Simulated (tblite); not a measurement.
**Geometry relaxation, with input and output: C$_{4}$H$_{7}$F$_{2}$O$_{2}$Si**

The run: geometry relaxation of C$_{4}$H$_{7}$F$_{2}$O$_{2}$Si, multiplicity 2. Method and program: GFN2-xTB geometry optimisation, gas phase (tblite 0.8.0).

It belongs to a series of runs on one base structure; here: H removed from Si.

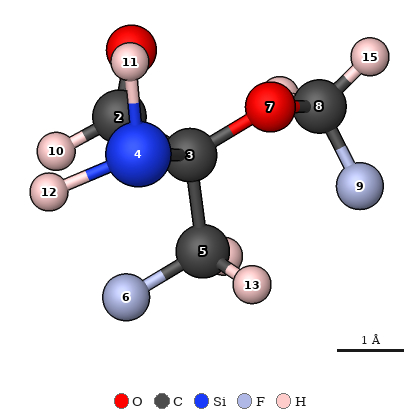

*The starting structure (ball-and-stick view, seen at a tilt; atoms are numbered from 1 in the order of the input).*

## Input file
```
{"job": {"kind": "relax", "xc": "GFN2-xTB", "basis": "xTB"}, "charge": 0, "multiplicity": 2}
O      1.182300     1.843600     0.824900
C      0.059400     1.433900     0.490000
C     -0.260800    -0.059300     0.271600
Si    -1.703400    -0.495500     1.539600
C     -0.822700    -0.172800    -1.159700
F     -1.944400     0.592600    -1.309900
O      0.849900    -0.929900     0.493700
C      1.942100    -0.814600    -0.402000
F      1.564300    -1.433000    -1.557600
H     -0.771000     2.139600     0.341000
H     -1.164400    -0.463100     2.930600
H     -2.771500     0.527000     1.460000
H     -1.082800    -1.203500    -1.413900
H     -0.097300     0.187700    -1.911600
H      2.788300    -1.355400     0.002000
H      2.224300     0.211500    -0.610100
```

The first line tells a small driver script what to run in tblite; the rest is the geometry in Å.

Run as:
```bash
OMP_NUM_THREADS=1 python <driver script> task.json out
```

## The program's output
```
step      E/eV     max force
  0    -853.55155    2.484
  1    -853.64280    2.765
  2    -853.71194    0.667
  3    -853.74039    0.546
  4    -853.78001    0.607
  5    -853.79656    0.383
  6    -853.81338    0.350
  7    -853.82296    0.270
  8    -853.83331    0.262
  9    -853.84134    0.295
 10    -853.85007    0.250
 11    -853.85888    0.233
 12    -853.86789    0.241
 13    -853.87659    0.220
 14    -853.88464    0.248
 15    -853.89137    0.231
 16    -853.89756    0.185
 17    -853.90401    0.216
 18    -853.91053    0.213
 19    -853.91671    0.216
 20    -853.92193    0.168
 21    -853.92593    0.163
 22    -853.92927    0.157
 23    -853.93231    0.156
 24    -853.93464    0.115
 25    -853.93614    0.091
 26    -853.93723    0.077
 27    -853.93811    0.104
 28    -853.93896    0.171
 29    -853.93994    0.108
 30    -853.94185    0.086
 31    -853.94277    0.121
 32    -853.94454    0.127
 33    -853.94566    0.087
 34    -853.94665    0.073
 35    -853.94731    0.079
 36    -853.94787    0.077
 37    -853.94836    0.051
 38    -853.94888    0.058
 39    -853.94947    0.090
 40    -853.95013    0.120
 41    -853.95080    0.112
 42    -853.95140    0.067
 43    -853.95192    0.059
 44    -853.95237    0.062
 45    -853.95279    0.071
 46    -853.95329    0.063
 47    -853.95394    0.101
 48    -853.95485    0.119
 49    -853.95605    0.106
 50    -853.95740    0.119
 51    -853.95863    0.100
 52    -853.95952    0.069
 53    -853.96003    0.046
 54    -853.96030    0.036
 55    -853.96049    0.037
 56    -853.96068    0.052
 57    -853.96090    0.056
 58    -853.96115    0.035
 59    -853.96139    0.035
 60    -853.96155    0.045
 61    -853.96175    0.051
 62    -853.96192    0.041
 63    -853.96205    0.026
 64    -853.96213    0.018
 65    -853.96220    0.024
 66    -853.96227    0.027
 67    -853.96237    0.025
 68    -853.96248    0.027
 69    -853.96258    0.024
 70    -853.96267    0.020
 71    -853.96274    0.020
 72    -853.96280    0.020
 73    -853.96283    0.011
 74    -853.96284    0.007
```

## Trajectory as extended XYZ (Å, eV, eV/Å), 7 of the 75 frames kept, from step=0 to step=74
```
16
Properties=species:S:1:pos:R:3:forces:R:3 step=0 energy=-853.55155
O     1.1823    1.8436    0.8249   -2.2810  -0.8260  -0.5320
C     0.0594    1.4339    0.4900    2.3190  -0.2800   0.6840
C    -0.2608   -0.0593    0.2716   -0.1600   1.0720  -0.1130
Si   -1.7034   -0.4955    1.5396    0.6160   0.6800   0.5530
C    -0.8227   -0.1728   -1.1597    0.4780  -0.0300  -0.3960
F    -1.9444    0.5926   -1.3099   -0.1280  -0.0120   0.2130
O     0.8499   -0.9299    0.4937    0.4320   0.5160  -0.3750
C     1.9421   -0.8146   -0.4020   -1.3970  -0.1920   0.8430
F     1.5643   -1.4330   -1.5576    0.3460  -0.0680  -0.4770
H    -0.7710    2.1396    0.3410   -0.0140  -0.2710  -0.0690
H    -1.1644   -0.4631    2.9306   -0.1260  -0.1990  -0.5270
H    -2.7715    0.5270    1.4600    0.1630  -0.3370  -0.1740
H    -1.0828   -1.2035   -1.4139   -0.0690  -0.0820   0.1010
H    -0.0973    0.1877   -1.9116   -0.1860   0.0040   0.1760
H     2.7883   -1.3554    0.0020    0.0960  -0.2990   0.2920
H     2.2243    0.2115   -0.6101   -0.0890   0.3220  -0.1970
16
Properties=species:S:1:pos:R:3:forces:R:3 step=12 energy=-853.86789
O     1.1369    1.8287    0.9729   -0.0820  -0.1360   0.0630
C     0.1007    1.4267    0.4920    0.1280   0.0770   0.1230
C    -0.2540    0.0105    0.2121   -0.0750  -0.0660  -0.0360
Si   -1.5777   -0.3499    1.5865    0.0610  -0.0400  -0.2030
C    -0.8363   -0.1577   -1.1933   -0.0570   0.0130  -0.0710
F    -2.0004    0.5568   -1.2879   -0.1280  -0.0110   0.0030
O     0.7962   -0.9205    0.4420    0.0330   0.0890   0.1810
C     1.8931   -0.8235   -0.3707   -0.1130  -0.0610  -0.0110
F     1.6322   -1.4519   -1.5811    0.2030   0.0540   0.1190
H    -0.7389    2.1101    0.2833   -0.0350   0.0750  -0.1360
H    -1.0413   -0.5273    2.9205    0.0770   0.0670  -0.0370
H    -2.7654    0.4630    1.3696    0.0280  -0.0010   0.0800
H    -1.0694   -1.2098   -1.3868   -0.0220   0.0130   0.0030
H    -0.1652    0.2177   -1.9751   -0.0260   0.0180   0.0420
H     2.7046   -1.3748    0.1209   -0.0250   0.0500  -0.1660
H     2.1773    0.2109   -0.6163    0.0310  -0.1400   0.0460
16
Properties=species:S:1:pos:R:3:forces:R:3 step=25 energy=-853.93614
O     1.0114    1.7342    1.2262    0.0660  -0.0040   0.0460
C     0.0967    1.4230    0.4968   -0.0300  -0.0230  -0.0830
C    -0.2725    0.0311    0.1439   -0.0040   0.0060   0.0200
Si   -1.5389   -0.3568    1.5503   -0.0170   0.0310   0.0480
C    -0.8947   -0.1436   -1.2377    0.0280  -0.0010   0.0440
F    -2.1159    0.4861   -1.2525    0.0200  -0.0210  -0.0100
O     0.7571   -0.9110    0.4249   -0.0370  -0.0280  -0.0010
C     1.8942   -0.8352   -0.3283    0.0010   0.0010   0.0230
F     1.7090   -1.4656   -1.5432    0.0100   0.0120  -0.0490
H    -0.5990    2.1773    0.0898   -0.0630  -0.0080  -0.0550
H    -0.8325   -0.4620    2.8115   -0.0120   0.0000   0.0250
H    -2.7482    0.4440    1.4390    0.0030   0.0160   0.0450
H    -1.0713   -1.2077   -1.4254    0.0250   0.0330  -0.0800
H    -0.2937    0.2926   -2.0428   -0.0110  -0.0070   0.0050
H     2.6777   -1.3864    0.1994    0.0370  -0.0320  -0.0110
H     2.2130    0.1887   -0.5633   -0.0170   0.0230   0.0340
16
Properties=species:S:1:pos:R:3:forces:R:3 step=37 energy=-853.94836
O     0.9800    1.7272    1.2285    0.0160  -0.0230  -0.0190
C     0.0896    1.3990    0.4738    0.0050   0.0380   0.0340
C    -0.2814    0.0023    0.1400   -0.0020   0.0420   0.0050
Si   -1.5329   -0.3269    1.5764   -0.0140  -0.0420   0.0030
C    -0.8915   -0.1473   -1.2494   -0.0150  -0.0080  -0.0050
F    -2.1264    0.4545   -1.2560   -0.0140  -0.0020   0.0150
O     0.7414   -0.9492    0.4163   -0.0080   0.0190  -0.0200
C     1.8909   -0.8390   -0.3162   -0.0010  -0.0090  -0.0030
F     1.7260   -1.4142   -1.5624    0.0020   0.0460  -0.0120
H    -0.5891    2.1447    0.0194   -0.0150  -0.0270  -0.0080
H    -0.8171   -0.4437    2.8317    0.0160   0.0000   0.0010
H    -2.7389    0.4824    1.5161    0.0190   0.0370  -0.0220
H    -1.0423   -1.2025   -1.4920    0.0250  -0.0320  -0.0060
H    -0.2941    0.3352   -2.0308   -0.0010  -0.0100   0.0020
H     2.6743   -1.4122    0.1895   -0.0160  -0.0060   0.0200
H     2.2041    0.1986   -0.4964    0.0050  -0.0240   0.0150
16
Properties=species:S:1:pos:R:3:forces:R:3 step=49 energy=-853.95605
O     0.9769    1.7127    1.2077    0.0160   0.0370   0.0390
C     0.0783    1.3872    0.4628    0.0110  -0.0350  -0.0990
C    -0.2972   -0.0077    0.1307    0.0670   0.0270  -0.0760
Si   -1.5299   -0.3180    1.5832   -0.0090  -0.0090  -0.0010
C    -0.9029   -0.1607   -1.2598   -0.0470  -0.0160  -0.0060
F    -2.1680    0.3743   -1.2509   -0.0340   0.0240  -0.0050
O     0.7171   -0.9690    0.3996    0.0170   0.0100   0.0100
C     1.8885   -0.8340   -0.2940    0.0060  -0.0210   0.0160
F     1.7470   -1.2991   -1.5871   -0.0160   0.0260  -0.0260
H    -0.5956    2.1284   -0.0065    0.0040   0.0090   0.0480
H    -0.7790   -0.4480    2.8181   -0.0090  -0.0150   0.0010
H    -2.6756    0.5733    1.5332   -0.0570   0.0240   0.0170
H    -0.9990   -1.2186   -1.5190    0.0170  -0.0240   0.0020
H    -0.3342    0.3626   -2.0378   -0.0190  -0.0110   0.0450
H     2.6291   -1.4794    0.1883    0.0390   0.0360   0.0080
H     2.2369    0.2049   -0.3799    0.0150  -0.0630   0.0280
16
Properties=species:S:1:pos:R:3:forces:R:3 step=62 energy=-853.96192
O     0.9919    1.7161    1.1777   -0.0220  -0.0190  -0.0210
C     0.0872    1.3856    0.4395    0.0320   0.0250  -0.0030
C    -0.2925   -0.0059    0.1107   -0.0220  -0.0030   0.0250
Si   -1.5367   -0.2858    1.5679    0.0010   0.0030   0.0120
C    -0.9231   -0.1780   -1.2657   -0.0120   0.0000  -0.0050
F    -2.2114    0.3002   -1.2301   -0.0090   0.0180   0.0150
O     0.7090   -0.9804    0.3829    0.0030   0.0030   0.0140
C     1.9012   -0.8351   -0.2735    0.0090  -0.0010  -0.0010
F     1.7734   -1.1864   -1.6036    0.0040   0.0070   0.0080
H    -0.6011    2.1274   -0.0064    0.0040   0.0040  -0.0100
H    -0.7807   -0.4771    2.7924   -0.0110  -0.0060  -0.0010
H    -2.6571    0.6439    1.5607    0.0180  -0.0200  -0.0120
H    -0.9759   -1.2393   -1.5234    0.0060  -0.0130  -0.0070
H    -0.3942    0.3717   -2.0507   -0.0010   0.0070  -0.0120
H     2.6103   -1.5384    0.1739    0.0020  -0.0100   0.0010
H     2.2920    0.1903   -0.2640   -0.0030   0.0060  -0.0010
16
Properties=species:S:1:pos:R:3:forces:R:3 step=74 energy=-853.96284
O     0.9987    1.7177    1.1635    0.0030   0.0050   0.0000
C     0.0941    1.3886    0.4253    0.0020  -0.0030  -0.0020
C    -0.2932   -0.0042    0.1091    0.0030   0.0000  -0.0020
Si   -1.5335   -0.2888    1.5678   -0.0030  -0.0020  -0.0010
C    -0.9330   -0.1782   -1.2638   -0.0010   0.0010   0.0020
F    -2.2245    0.2917   -1.2125    0.0000   0.0030  -0.0010
O     0.7078   -0.9801    0.3815   -0.0030  -0.0030   0.0010
C     1.9057   -0.8337   -0.2653   -0.0010   0.0010   0.0070
F     1.7838   -1.1596   -1.6019   -0.0010   0.0030   0.0020
H    -0.5858    2.1323   -0.0310    0.0020  -0.0060   0.0010
H    -0.7890   -0.4927    2.7965    0.0060   0.0020  -0.0040
H    -2.6521    0.6405    1.5565   -0.0060  -0.0010  -0.0020
H    -0.9798   -1.2392   -1.5253    0.0000   0.0020   0.0010
H    -0.4166    0.3788   -2.0526   -0.0020  -0.0010   0.0020
H     2.6042   -1.5520    0.1752    0.0020  -0.0040  -0.0030
H     2.3057    0.1877   -0.2342   -0.0010   0.0040  -0.0030
```

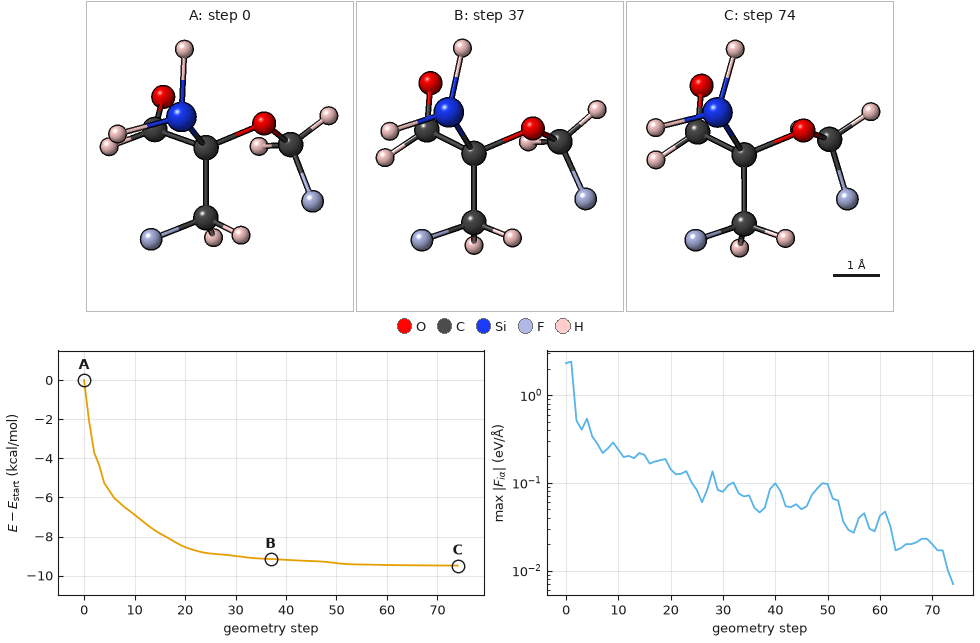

*Frames of the relaxation (ball-and-stick view, seen at a tilt) above the curves, on which the letters mark them (steps are counted from 0).*

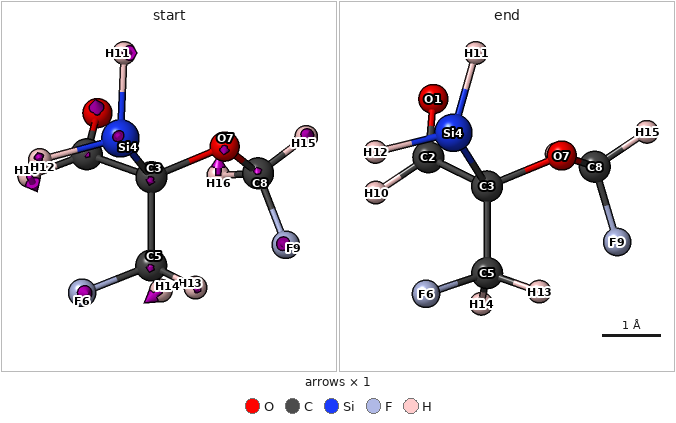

*Before (left) and after (right) the relaxation, at one scale (ball-and-stick view, seen at a tilt). The pink arrows give the displacements, at true length.*

After 74 geometry steps the energy has fallen by 9.48 kcal/mol. The largest force component goes from 2.3 to 0.007 eV/Å. The atom that moves furthest after the best rigid fit is F6 (0.43 Å). Largest moves by element: F 0.43 Å, H 0.41 Å, O 0.40 Å, Si 0.27 Å, C 0.17 Å. Among the contacts that change: C2–C3 1.543 → 1.480 Å, O7–C8 1.417 → 1.369 Å, Si4–H11 1.492 → 1.451 Å, C3–Si4 1.970 → 1.936 Å. Among the angles that change: H11–Si4–H12 107.2° → 119.4°, C2–C3–C5 106.2° → 114.2°, Si4–C3–O7 109.5° → 101.9°. (Atoms are counted from 1 in the order of the input.)

## Summary

```json
{"quantity": "outcome", "value": "converged"}
{"quantity": "total energy", "value": "−853.9628 eV"}
{"quantity": "hardware", "value": "1 CPU thread, shared host"}
{"quantity": "peak memory", "value": "0.18 GiB"}
```

The GFN2-xTB geometry optimisation behind this (16 atoms in its input) took 0.44 s (wall time) on one thread of Intel Xeon 6975P-C. The machine was shared with other jobs, which can slow a run.
